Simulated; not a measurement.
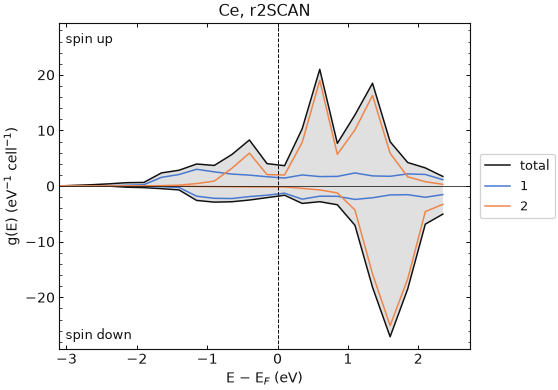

Density of states. Energies are counted from the Fermi level. The partial curves are projected on Löwdin-orthogonalised atomic shells. Spin-down states are drawn negative.

Calculation on Ce (defect cell), 3 atoms in the cell; a = 6.45 Å, b = 6.15 Å, c = 3.70 Å, α = 89.58°, β = 72.38°, γ = 100.64°.

Computed with an electronic-structure code: DFT with r2SCAN, PAW plane waves, spin-polarised, 3×3×5 k mesh, 500 eV cutoff, cold smearing of 0.012 eV.

### Assign each number in the legend. The candidates: Ce 4f, Ce 5d.

1 is Ce 5d; 2 is Ce 4f.

### Metal or insulator, and how many states lie at the Fermi level?

It is a metal. The density of states at the Fermi level isn't well fixed here: it changes fast, and within 0.3 eV it runs from 5.3 to 12 per eV and cell.

The run may have settled in a state above the lowest, so this need not be the ground state.

Time and hardware: the run behind this (3 atoms in its input) took 8.6 min of wall time on one thread (processor not recorded). The program was a development build.
